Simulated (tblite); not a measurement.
**CH$_{8}$F$_{2}$OSi$_{4}$: geometry relaxation**

System: CH$_{8}$F$_{2}$OSi$_{4}$.
Method: GFN2-xTB geometry optimisation, gas phase (tblite 0.8.0).

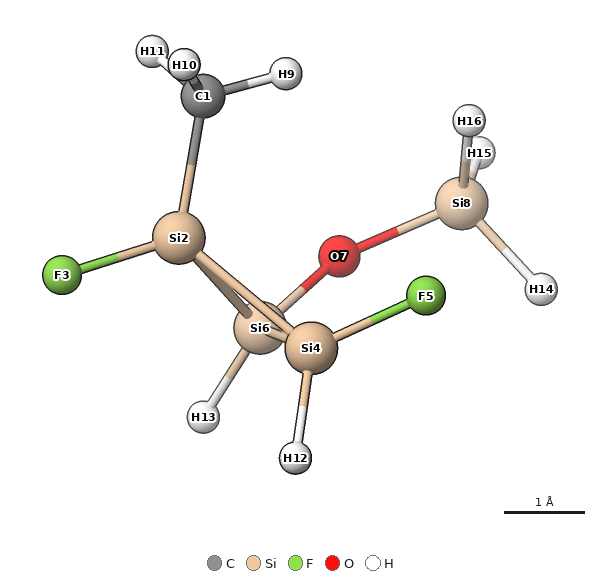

The input geometry (ball-and-stick view, seen at a tilt; atoms are numbered from 1 in the order of the input).

**The input**
```
{"job": {"xc": "GFN2-xTB", "basis": "xTB", "kind": "relax"}, "charge": 0, "multiplicity": 1}
C     -1.952100     1.129500     0.460200
Si    -1.663300    -0.318600    -0.570400
F     -2.843600    -0.716400    -1.533500
Si    -0.443000    -1.973700     0.264600
F      0.244000    -1.727000     1.698500
Si     0.407400    -0.628900    -1.360600
O      1.530400     0.495400    -0.899600
Si     2.507300     0.901300     0.389300
H     -1.133800     1.345400     1.152600
H     -2.865800     1.015700     1.077300
H     -2.109800     2.029900    -0.148200
H     -0.606000    -3.412600    -0.117800
H      0.584400    -1.194000    -2.713200
H      3.353200    -0.267100     0.735500
H      3.348500     2.059000     0.011700
H      1.634400     1.271100     1.542200
```

The first line tells a small driver script what to run in tblite; the rest is the geometry in Å.

Hardware: 1 CPU thread, shared host.

Command:
```bash
OMP_NUM_THREADS=1 python <driver script> task.json out
```

**Output**
```
step      E/eV     max force
  0    -728.84191    3.085
  1    -729.08072    1.026
  2    -729.17935    0.728
  3    -729.23824    0.747
  4    -729.31310    0.596
  5    -729.36854    0.589
  6    -729.43978    0.567
  7    -729.50623    0.829
  8    -729.56907    0.837
  9    -729.62043    0.546
 10    -729.65552    0.465
 11    -729.68590    0.419
 12    -729.71455    0.437
 13    -729.73002    0.322
 14    -729.74072    0.301
 15    -729.75102    0.285
 16    -729.76140    0.329
 17    -729.77287    0.335
 18    -729.78269    0.273
 19    -729.78935    0.171
 20    -729.79363    0.168
 21    -729.79726    0.161
 22    -729.80078    0.152
 23    -729.80431    0.203
 24    -729.80772    0.195
 25    -729.81079    0.129
 26    -729.81358    0.122
 27    -729.81641    0.127
 28    -729.81931    0.163
 29    -729.82230    0.152
 30    -729.82582    0.134
 31    -729.83052    0.196
 32    -729.83639    0.222
 33    -729.84198    0.247
 34    -729.84567    0.174
 35    -729.84793    0.130
 36    -729.84992    0.120
 37    -729.85201    0.134
 38    -729.85404    0.132
 39    -729.85582    0.114
 40    -729.85758    0.131
 41    -729.85973    0.180
 42    -729.86218    0.174
 43    -729.86420    0.113
 44    -729.86540    0.079
 45    -729.86613    0.075
 46    -729.86684    0.076
 47    -729.86798    0.106
 48    -729.86912    0.122
 49    -729.87041    0.093
 50    -729.87163    0.093
 51    -729.87274    0.073
 52    -729.87380    0.103
 53    -729.87501    0.121
 54    -729.87659    0.107
 55    -729.87841    0.097
 56    -729.87990    0.092
 57    -729.88083    0.069
 58    -729.88143    0.053
 59    -729.88195    0.049
 60    -729.88254    0.060
 61    -729.88314    0.069
 62    -729.88369    0.070
 63    -729.88424    0.077
 64    -729.88498    0.076
 65    -729.88602    0.085
 66    -729.88715    0.096
 67    -729.88800    0.068
 68    -729.88849    0.057
 69    -729.88887    0.060
 70    -729.88936    0.066
 71    -729.89004    0.084
 72    -729.89077    0.072
 73    -729.89135    0.079
 74    -729.89177    0.074
 75    -729.89214    0.057
 76    -729.89256    0.075
 77    -729.89304    0.066
 78    -729.89358    0.066
 79    -729.89415    0.086
 80    -729.89476    0.100
 81    -729.89544    0.089
 82    -729.89606    0.073
 83    -729.89653    0.063
 84    -729.89689    0.043
 85    -729.89723    0.052
 86    -729.89751    0.055
 87    -729.89775    0.041
 88    -729.89798    0.035
 89    -729.89798    0.035
 90    -729.89809    0.029
 91    -729.89832    0.029
 92    -729.89840    0.029
 93    -729.89858    0.024
 94    -729.89868    0.028
 95    -729.89882    0.038
 96    -729.89894    0.039
 97    -729.89906    0.026
 98    -729.89917    0.031
 99    -729.89928    0.028
100    -729.89939    0.038
101    -729.89947    0.032
102    -729.89952    0.017
103    -729.89956    0.016
104    -729.89960    0.020
105    -729.89965    0.026
106    -729.89970    0.022
107    -729.89975    0.019
108    -729.89980    0.022
109    -729.89986    0.024
110    -729.89991    0.022
111    -729.89995    0.018
112    -729.89999    0.019
113    -729.90002    0.015
114    -729.90005    0.016
115    -729.90008    0.018
116    -729.90011    0.014
117    -729.90014    0.014
118    -729.90018    0.016
119    -729.90023    0.017
120    -729.90027    0.017
121    -729.90031    0.017
122    -729.90034    0.016
123    -729.90037    0.018
124    -729.90040    0.018
125    -729.90046    0.025
126    -729.90051    0.026
127    -729.90056    0.016
128    -729.90061    0.018
129    -729.90068    0.027
130    -729.90079    0.039
131    -729.90090    0.040
132    -729.90097    0.021
133    -729.90101    0.014
134    -729.90103    0.014
135    -729.90107    0.024
136    -729.90112    0.025
137    -729.90115    0.014
138    -729.90118    0.013
139    -729.90120    0.013
140    -729.90123    0.018
141    -729.90126    0.017
142    -729.90128    0.014
143    -729.90130    0.010
144    -729.90131    0.013
145    -729.90133    0.015
146    -729.90135    0.014
147    -729.90137    0.010
148    -729.90139    0.009
149    -729.90139    0.008
150    -729.90140    0.008
151    -729.90141    0.007
152    -729.90142    0.006
153    -729.90143    0.006
154    -729.90143    0.008
155    -729.90144    0.007
156    -729.90144    0.004
157    -729.90144    0.004
158    -729.90145    0.007
159    -729.90146    0.012
160    -729.90147    0.013
161    -729.90148    0.007
162    -729.90148    0.005
163    -729.90148    0.004
164    -729.90149    0.007
165    -729.90149    0.009
166    -729.90149    0.005
167    -729.90150    0.005
168    -729.90150    0.004
169    -729.90150    0.006
170    -729.90151    0.006
171    -729.90151    0.006
172    -729.90152    0.005
173    -729.90152    0.007
174    -729.90152    0.006
175    -729.90153    0.004
```

**Trajectory as extended XYZ (Å, eV, eV/Å), 12 frames, from step=0 to step=175**
```
16
Properties=species:S:1:pos:R:3:forces:R:3 step=0 energy=-728.84191
C    -1.9521    1.1295    0.4602   -1.2780   2.2560   1.6710
Si   -1.6633   -0.3186   -0.5704    0.2290   0.0300  -0.4290
F    -2.8436   -0.7164   -1.5335   -1.4640  -0.3400  -0.8980
Si   -0.4430   -1.9737    0.2646    0.4830  -2.2060   0.1030
F     0.2440   -1.7270    1.6985    0.0480  -0.2150   0.5920
Si    0.4074   -0.6289   -1.3606    1.4530   0.3060  -1.0740
O     1.5304    0.4954   -0.8996    0.5230  -0.0190   0.6300
Si    2.5073    0.9013    0.3893   -0.3540  -0.1780  -0.2590
H    -1.1338    1.3454    1.1526   -0.1370  -0.1640  -0.2720
H    -2.8658    1.0157    1.0773    0.3880   0.1590  -0.1960
H    -2.1098    2.0299   -0.1482    0.0470  -0.1360   0.2080
H    -0.6060   -3.4126   -0.1178    0.0710   0.3610   0.5640
H     0.5844   -1.1940   -2.7132    0.3850   0.3010   0.0780
H     3.3532   -0.2671    0.7355   -0.2770   0.2910  -0.1510
H     3.3485    2.0590    0.0117   -0.3250  -0.3010  -0.1270
H     1.6344    1.2711    1.5422    0.2080  -0.1450  -0.4400
16
Properties=species:S:1:pos:R:3:forces:R:3 step=15 energy=-729.75102
C    -2.0827    1.2668    0.5145   -0.0190  -0.0040   0.0280
Si   -1.6619   -0.2701   -0.5331    0.2070  -0.0160   0.0110
F    -2.9701   -0.5771   -1.4767   -0.1120   0.0520  -0.0480
Si   -0.3891   -2.1472    0.1566    0.0900  -0.2540  -0.0430
F     0.1562   -1.9972    1.6990    0.0430   0.1610  -0.0130
Si    0.4648   -0.6461   -1.5042    0.0170  -0.1280  -0.0410
O     1.6276    0.3607   -0.9167   -0.0690  -0.0230   0.0140
Si    2.5013    0.8641    0.3424   -0.0490  -0.0440  -0.0230
H    -1.2174    1.4011    1.1635   -0.2020   0.1960   0.0460
H    -2.9694    1.1207    1.1327    0.1130   0.0540  -0.0270
H    -2.2232    2.1766   -0.0729    0.0340  -0.1500   0.0730
H    -0.5195   -3.6135    0.2770   -0.0980   0.0460  -0.0480
H     1.0917   -0.9224   -2.8161   -0.0040   0.0830   0.0400
H     3.3445   -0.2508    0.7378    0.1190  -0.0870   0.0450
H     3.2432    2.0164   -0.1403    0.0480   0.0780  -0.0870
H     1.5963    1.2269    1.4252   -0.1190   0.0370   0.0720
16
Properties=species:S:1:pos:R:3:forces:R:3 step=31 energy=-729.83052
C    -2.1079    1.2887    0.5468    0.0540  -0.0140  -0.0450
Si   -1.5699   -0.2535   -0.4639   -0.0570  -0.0200   0.1210
F    -2.9138   -0.4458   -1.4036   -0.0170  -0.0570  -0.1050
Si   -0.3912   -2.2704    0.0620    0.0020   0.0870   0.0160
F     0.3025   -1.9331    1.5163    0.0860   0.0140  -0.0460
Si    0.4756   -0.6956   -1.5784   -0.0580  -0.0020   0.1870
O     1.6429    0.2092   -0.8551   -0.0110  -0.0180   0.0200
Si    2.4796    0.8343    0.3719    0.0070  -0.0500  -0.0350
H    -1.3116    1.5564    1.2395   -0.1280   0.0360  -0.0040
H    -3.0232    1.1058    1.1147    0.1390   0.0560  -0.0630
H    -2.2810    2.1368   -0.1181   -0.0300  -0.0180   0.1080
H    -0.6073   -3.6917    0.4064   -0.0320  -0.0060  -0.0280
H     1.1672   -0.8336   -2.8717    0.0520   0.0070  -0.1190
H     3.3982   -0.2163    0.8027   -0.0070   0.0320   0.0510
H     3.1757    1.9776   -0.2199   -0.0360  -0.0070   0.0420
H     1.5567    1.2400    1.4392    0.0360  -0.0400  -0.1000
16
Properties=species:S:1:pos:R:3:forces:R:3 step=47 energy=-729.86798
C    -2.1554    1.3364    0.5599    0.0170  -0.0120  -0.0050
Si   -1.5498   -0.2429   -0.3535    0.0210  -0.0570  -0.0070
F    -2.7884   -0.4826   -1.4273    0.0180  -0.0210   0.0360
Si   -0.3649   -2.2990    0.0053    0.0020   0.0750  -0.0750
F     0.5608   -1.9522    1.3189    0.0120  -0.0260   0.0450
Si    0.4396   -0.6479   -1.5962   -0.0410  -0.0170   0.0330
O     1.7070    0.0536   -0.8259    0.0220   0.0170  -0.0430
Si    2.4808    0.7773    0.3839   -0.0070   0.0050   0.0130
H    -1.3960    1.6577    1.2673    0.0020   0.0590   0.0270
H    -3.0712    1.1489    1.1182   -0.0190  -0.0100  -0.0020
H    -2.3515    2.1599   -0.1243    0.0050   0.0090  -0.0300
H    -0.7168   -3.6485    0.4966   -0.0260  -0.0250   0.0100
H     1.1426   -0.7982   -2.8930   -0.0120  -0.0040  -0.0310
H     3.4468   -0.1782    0.9097   -0.0050  -0.0190   0.0050
H     3.1145    1.9394   -0.2366    0.0140   0.0280   0.0170
H     1.4943    1.1853    1.3856   -0.0020  -0.0030   0.0090
16
Properties=species:S:1:pos:R:3:forces:R:3 step=63 energy=-729.88424
C    -2.1607    1.3656    0.5478   -0.0010  -0.0140   0.0190
Si   -1.4971   -0.2567   -0.2436   -0.0270  -0.0270  -0.0310
F    -2.7158   -0.5796   -1.3197    0.0000  -0.0110   0.0190
Si   -0.3054   -2.3029   -0.0132   -0.0070  -0.0060   0.0200
F     0.6426   -2.0507    1.3093    0.0200  -0.0270  -0.0310
Si    0.4304   -0.5738   -1.5957    0.0140   0.0090   0.0370
O     1.7579    0.0981   -0.8960   -0.0270  -0.0010   0.0110
Si    2.4840    0.7684    0.3782   -0.0270  -0.0080   0.0000
H    -1.4508    1.7641    1.2676    0.0430   0.0580  -0.0280
H    -3.0898    1.1776    1.0836   -0.0530   0.0100  -0.0260
H    -2.3594    2.1289   -0.2035    0.0090   0.0030   0.0250
H    -0.8139   -3.6052    0.4768    0.0270   0.0180  -0.0090
H     1.0731   -0.8000   -2.9125    0.0160   0.0010  -0.0080
H     3.4141   -0.2177    0.9134   -0.0010   0.0060  -0.0260
H     3.1325    1.9653   -0.1557    0.0130  -0.0220   0.0050
H     1.4509    1.1274    1.3518    0.0010   0.0100   0.0240
16
Properties=species:S:1:pos:R:3:forces:R:3 step=79 energy=-729.89415
C    -2.1692    1.4040    0.5172    0.0130  -0.0100  -0.0140
Si   -1.4885   -0.2618   -0.1829   -0.0750  -0.0180   0.0370
F    -2.7313   -0.6648   -1.2089    0.0390   0.0170   0.0330
Si   -0.2679   -2.3208   -0.0396   -0.0150  -0.0160  -0.0050
F     0.7783   -2.1478    1.2177    0.0000   0.0240   0.0070
Si    0.3918   -0.5368   -1.5923   -0.0100  -0.0030  -0.0500
O     1.6973    0.1444   -0.8679    0.0310  -0.0040  -0.0230
Si    2.4692    0.7572    0.4066   -0.0040   0.0170  -0.0010
H    -1.4715    1.8616    1.2160    0.0020  -0.0160  -0.0400
H    -3.1091    1.2450    1.0460    0.0150   0.0070  -0.0270
H    -2.3605    2.1176   -0.2845   -0.0040  -0.0150   0.0250
H    -0.8076   -3.6011    0.4720    0.0070   0.0120  -0.0080
H     1.0571   -0.7878   -2.8997   -0.0010   0.0290   0.0480
H     3.3890   -0.2634    0.8879    0.0040  -0.0200   0.0000
H     3.1485    1.9445   -0.1099   -0.0030  -0.0050  -0.0020
H     1.4668    1.1190    1.4110    0.0010   0.0030   0.0200
16
Properties=species:S:1:pos:R:3:forces:R:3 step=95 energy=-729.89882
C    -2.1610    1.4022    0.4943   -0.0070   0.0110  -0.0010
Si   -1.5120   -0.2972   -0.1472   -0.0320   0.0040   0.0210
F    -2.7534   -0.7088   -1.1681    0.0160   0.0060   0.0030
Si   -0.2457   -2.3285   -0.0622   -0.0030  -0.0180   0.0140
F     0.7894   -2.1329    1.2019   -0.0040   0.0060  -0.0110
Si    0.3605   -0.4948   -1.5829    0.0040   0.0000  -0.0010
O     1.6653    0.1809   -0.8524    0.0010   0.0010  -0.0030
Si    2.4679    0.7541    0.4224   -0.0040  -0.0030  -0.0080
H    -1.4489    1.8741    1.1676    0.0130  -0.0110  -0.0190
H    -3.0997    1.2872    1.0348    0.0010  -0.0170   0.0000
H    -2.3465    2.0874   -0.3320    0.0040  -0.0040  -0.0060
H    -0.7875   -3.6029    0.4600    0.0030   0.0120   0.0040
H     1.0395   -0.7634   -2.8755    0.0000   0.0170  -0.0030
H     3.3699   -0.3005    0.8662    0.0010   0.0070   0.0000
H     3.1609    1.9343   -0.0931   -0.0010  -0.0100   0.0150
H     1.4936    1.1179    1.4548    0.0080  -0.0020  -0.0060
16
Properties=species:S:1:pos:R:3:forces:R:3 step=111 energy=-729.89995
C    -2.1590    1.3970    0.4878   -0.0030  -0.0010  -0.0010
Si   -1.5194   -0.3085   -0.1414    0.0030  -0.0160  -0.0030
F    -2.7495   -0.7132   -1.1780    0.0030   0.0000   0.0060
Si   -0.2508   -2.3359   -0.0613   -0.0040   0.0070   0.0030
F     0.7916   -2.1167    1.1933   -0.0020  -0.0050  -0.0050
Si    0.3529   -0.4801   -1.5796    0.0130  -0.0070  -0.0090
O     1.6658    0.1814   -0.8514   -0.0030  -0.0010   0.0050
Si    2.4703    0.7483    0.4255   -0.0030  -0.0010   0.0000
H    -1.4341    1.8729    1.1439    0.0010   0.0050  -0.0070
H    -3.0890    1.2866    1.0436   -0.0030   0.0060   0.0060
H    -2.3551    2.0719   -0.3443   -0.0040   0.0020   0.0000
H    -0.7921   -3.6003    0.4880    0.0090   0.0150  -0.0030
H     1.0248   -0.7274   -2.8803   -0.0030   0.0020   0.0050
H     3.3744   -0.3050    0.8675   -0.0050  -0.0020  -0.0050
H     3.1672    1.9295   -0.0815   -0.0050  -0.0050   0.0050
H     1.4943    1.1084    1.4568    0.0070   0.0010   0.0020
16
Properties=species:S:1:pos:R:3:forces:R:3 step=127 energy=-729.90056
C    -2.1616    1.3978    0.4779    0.0040   0.0070   0.0040
Si   -1.5222   -0.3125   -0.1408    0.0030   0.0070   0.0010
F    -2.7537   -0.7277   -1.1711    0.0010   0.0000   0.0040
Si   -0.2435   -2.3310   -0.0611   -0.0020   0.0090  -0.0130
F     0.8075   -2.1051    1.1850   -0.0100  -0.0090  -0.0040
Si    0.3478   -0.4716   -1.5852    0.0030  -0.0050   0.0030
O     1.6547    0.1850   -0.8434   -0.0010   0.0100  -0.0040
Si    2.4678    0.7367    0.4344   -0.0010   0.0020   0.0000
H    -1.4213    1.8903    1.1037    0.0100   0.0030   0.0020
H    -3.0734    1.2932    1.0646   -0.0020  -0.0030  -0.0080
H    -2.3851    2.0584   -0.3587   -0.0130  -0.0080  -0.0040
H    -0.7853   -3.5891    0.4991    0.0080  -0.0020   0.0070
H     1.0254   -0.7059   -2.8859   -0.0050  -0.0030   0.0120
H     3.3671   -0.3275    0.8590    0.0030   0.0010  -0.0010
H     3.1636    1.9208   -0.0660    0.0090   0.0000  -0.0010
H     1.5045    1.0971    1.4770   -0.0080  -0.0070   0.0020
16
Properties=species:S:1:pos:R:3:forces:R:3 step=143 energy=-729.90130
C    -2.1664    1.4054    0.4657   -0.0020  -0.0020  -0.0050
Si   -1.5234   -0.3115   -0.1320    0.0060   0.0040  -0.0010
F    -2.7585   -0.7404   -1.1526    0.0030  -0.0010  -0.0010
Si   -0.2369   -2.3272   -0.0663    0.0040   0.0030  -0.0050
F     0.8244   -2.0991    1.1706   -0.0030  -0.0020   0.0040
Si    0.3422   -0.4580   -1.5848   -0.0030  -0.0010   0.0090
O     1.6422    0.2119   -0.8427    0.0020  -0.0030   0.0000
Si    2.4664    0.7250    0.4447    0.0030  -0.0010  -0.0010
H    -1.4077    1.9318    1.0400   -0.0020   0.0000   0.0010
H    -3.0493    1.3038    1.0953    0.0020  -0.0040   0.0080
H    -2.4433    2.0317   -0.3812    0.0000   0.0040  -0.0070
H    -0.7673   -3.5859    0.5045   -0.0020   0.0020  -0.0010
H     1.0260   -0.7004   -2.8804   -0.0040   0.0010   0.0040
H     3.3605   -0.3540    0.8420    0.0000  -0.0040  -0.0010
H     3.1754    1.9105   -0.0333   -0.0040   0.0040   0.0010
H     1.5083    1.0652    1.4990    0.0000   0.0010  -0.0050
16
Properties=species:S:1:pos:R:3:forces:R:3 step=159 energy=-729.90146
C    -2.1689    1.4074    0.4641   -0.0010   0.0000   0.0000
Si   -1.5215   -0.3094   -0.1286    0.0080   0.0020  -0.0010
F    -2.7520   -0.7424   -1.1527   -0.0050  -0.0020  -0.0030
Si   -0.2330   -2.3247   -0.0661   -0.0040  -0.0030   0.0000
F     0.8229   -2.1033    1.1765    0.0000   0.0000   0.0010
Si    0.3428   -0.4549   -1.5811   -0.0060  -0.0010   0.0100
O     1.6478    0.2118   -0.8450   -0.0010  -0.0010   0.0000
Si    2.4689    0.7235    0.4449    0.0020  -0.0010  -0.0010
H    -1.4081    1.9411    1.0290   -0.0040   0.0000  -0.0010
H    -3.0450    1.3034    1.1030    0.0030   0.0010   0.0010
H    -2.4570    2.0274   -0.3839    0.0000  -0.0020   0.0020
H    -0.7699   -3.5838    0.4976    0.0000   0.0040  -0.0020
H     1.0198   -0.7028   -2.8781    0.0050   0.0000  -0.0070
H     3.3632   -0.3569    0.8382    0.0020   0.0000   0.0020
H     3.1745    1.9132   -0.0272    0.0000   0.0020  -0.0010
H     1.5080    1.0593    1.4978    0.0000  -0.0010   0.0000
16
Properties=species:S:1:pos:R:3:forces:R:3 step=175 energy=-729.90153
C    -2.1722    1.4085    0.4629    0.0000   0.0020   0.0000
Si   -1.5194   -0.3063   -0.1291    0.0000   0.0000  -0.0030
F    -2.7505   -0.7417   -1.1521    0.0000   0.0000  -0.0020
Si   -0.2362   -2.3237   -0.0643    0.0010  -0.0030   0.0000
F     0.8196   -2.1069    1.1793    0.0000   0.0000   0.0000
Si    0.3456   -0.4560   -1.5802    0.0010   0.0020  -0.0020
O     1.6521    0.2081   -0.8439   -0.0010   0.0000   0.0030
Si    2.4729    0.7216    0.4453    0.0000   0.0000   0.0010
H    -1.4091    1.9518    1.0153    0.0010   0.0000   0.0010
H    -3.0393    1.3015    1.1132    0.0000   0.0000   0.0010
H    -2.4755    2.0208   -0.3853   -0.0020   0.0010   0.0000
H    -0.7753   -3.5832    0.4958    0.0000   0.0000   0.0010
H     1.0231   -0.6975   -2.8791   -0.0030  -0.0020   0.0020
H     3.3728   -0.3551    0.8365    0.0000   0.0030  -0.0010
H     3.1720    1.9158   -0.0261   -0.0010  -0.0020   0.0010
H     1.5118    1.0513    1.5002    0.0020  -0.0010  -0.0010
```

**Summary**

```tsv
quantity	value
outcome	converged
total energy	−729.9015 eV
wall time	7.8 s
peak memory	0.75 GiB
```

Hardware: one thread of Intel Xeon at 2.5 GHz. The machine was shared with other jobs.
